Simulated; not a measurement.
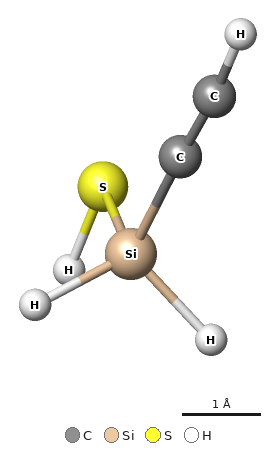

Starting structure of C2H4SSi (coarse preliminary run). A ball-and-stick model, seen from a free direction.

The start comes from a force field.

Level of theory: RKS PBE-D4/def2-SVP.

The input:
```yaml
crystal:
  periodic: [false, false, false]
  atoms:
    - {symbol: C, position_ang: [0.221200, 1.773600, -1.576600]}
    - {symbol: C, position_ang: [0.195600, 0.979000, -0.727700]}
    - {symbol: Si, position_ang: [0.202200, -0.320100, 0.594300]}
    - {symbol: S, position_ang: [-1.203800, -1.768200, 0.182500]}
    - {symbol: H, position_ang: [0.146600, 2.551000, -2.373300]}
    - {symbol: H, position_ang: [-0.045900, 0.276900, 1.942200]}
    - {symbol: H, position_ang: [1.571900, -1.014600, 0.657400]}
    - {symbol: H, position_ang: [-0.995600, -2.534600, 1.245300]}
basis:
  gaussian: {orbitals: def2-SVP}
hamiltonian: {xc: pbe, dispersion: d4}
relax: {f_tol: 0.03, max_steps: 200}
```

Command:
```bash
dft run in.yaml --threads 2 --pin off --events-out ev --progress --plain --max-ram 4352MiB
```

> What does the optimiser find from here?

Over 4 geometry steps the energy falls by 9.94 kcal/mol. The largest force component goes from 6.4 to 0.012 eV/Å. The largest move after the best rigid fit is that of S4, 0.095 Å. By element the largest moves are S 0.095 Å, H 0.076 Å, Si 0.068 Å, C 0.060 Å. Some distances before and after: Si3–S4 2.060 → 2.162 Å, C1–C2 1.163 → 1.228 Å, S4–H8 1.327 → 1.364 Å, Si3–H7 1.537 → 1.504 Å. Among the angles between lasting bonds that change: C2–C1–H5 174.8° → 179.9°, C2–Si3–S4 110.3° → 105.6°, S4–Si3–H7 107.4° → 111.9°. Cost: 8 s on 2 threads of Arm Neoverse V1, with other jobs on the host.

The structure at the end:

```xyz
8

C     0.1758    1.7770   -1.5847
C     0.2095    0.9315   -0.6945
Si    0.2573   -0.3322    0.6315
S    -1.2751   -1.7690    0.1200
H     0.1439    2.5217   -2.3700
H    -0.0105    0.3242    1.9577
H     1.6230   -0.9602    0.6725
H    -1.0318   -2.5501    1.2115
```

After the run, drawn alike:

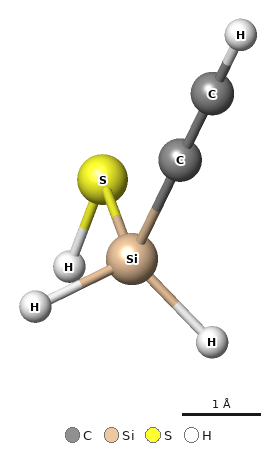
